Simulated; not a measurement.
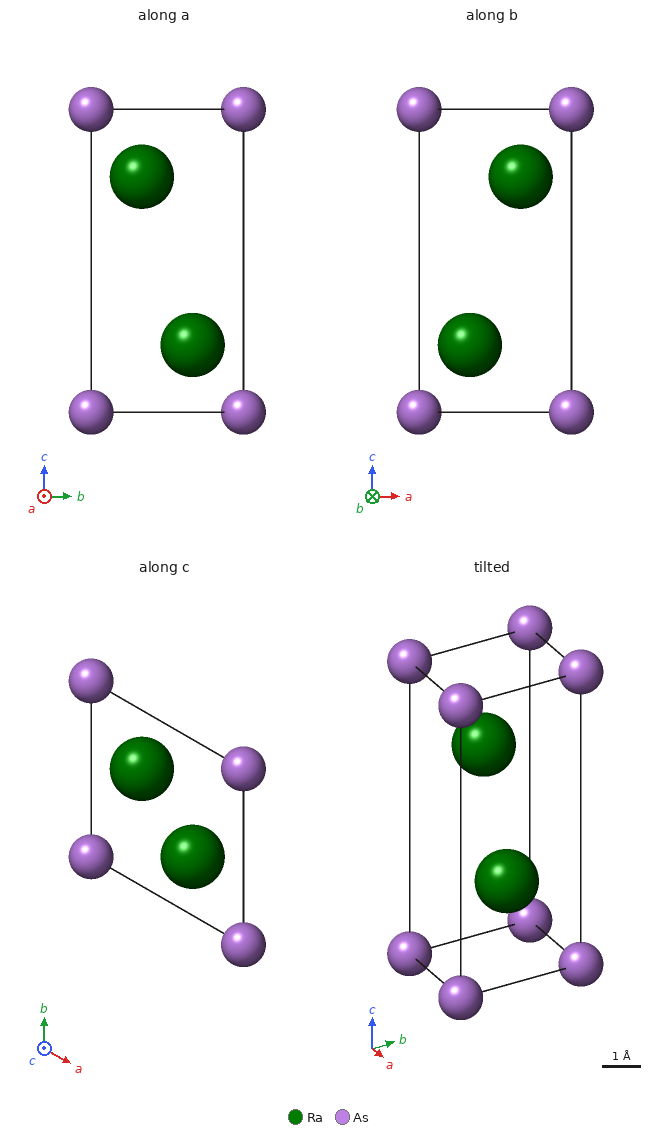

We look at a spheres-only model of the crystal along the a axis, along the b axis, along the c axis and slightly off an axis. Atoms at the boundary of the conventional unit cell (the box) are drawn once for each face, edge or corner they touch.

Lattice parameters: a = 4.710 Å, b = 4.710 Å, c = 8.107 Å, α = 90.00°, β = 90.00°, γ = 120.00°.

Question: Express the structure as a table of Wyckoff sites, with free fractional coordinates to two decimals.

Answer: Space group P-3m1 (No. 164).
| atom | site | x | y | z |
| --- | --- | --- | --- | --- |
| Ra | 2d | 0.3333 | 0.6667 | 0.22 |
| As | 1a | 0.00 | 0.00 | 0.00 |

Provenance: a structure type filled with these elements by a generator (whether the compound takes this form wasn't checked). It was relaxed at fixed volume with DFT LDA, scalar-relativistic, plane waves, PAW.

The LDA fixed-volume relaxation behind this (3 atoms in its input) took 44 s of wall time on 4 threads (processor not recorded). The program was a development build.
